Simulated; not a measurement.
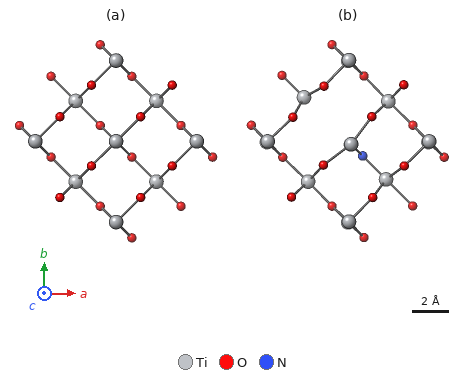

Left: perfect TiO2. Right: the same region with a pair of point defects, after relaxing the atoms in a supercell of 72 sites. Style: ball-and-stick. Shown: the atoms within 6.0 Å of one point, in a slice 4.2 Å thick across the line of sight, along the c axis.

Level of theory: DFT, PBEsol, PAW, plane waves. Set-up: plane-wave cutoff 420 eV; k-point mesh 1 × 1 × 1; mesh shifted by (0.25, 0.25, 0.25); collinear spin. Fermi-Dirac smearing of 0.01 eV. The axes drawn are those of the host's conventional cell.

Which defect is it?

An oxygen atom is replaced by nitrogen and an oxygen atom is taken out (a vacancy), the two sites 2.5 Å apart.

The charge state of the cell is 0.

What does the relaxation do around it?

In the host the O atom has 3 Ti at 1.94 to 1.98 Å; the N atom ends with 3 Ti at 1.88 Å. Around the empty O site the host had 3 Ti at 1.94 to 1.98 Å; after relaxation the nearest atoms are 3 Ti at 2.22 to 2.27 Å, 1 N at 2.45 Å. Of the host's atoms, a titanium atom moves furthest from its site, by 0.29 Å. The N atom itself moves 0.09 Å from where it was put. The cell's net moment is 0.99 μB.

The PBEsol relaxation behind this (71 atoms in its input) needed 15 s of wall time on one NVIDIA GB200 GPU, with 8 threads of Arm Neoverse V2. The command was `dft run in.yaml --threads 8 --pin off --max-ram 118750MiB --runs-dir r --events-out ev --progress --plain --backend cuda --devices 0, --max-vram 170GiB`. The machine was shared, so the time is rough. The program was a development build.
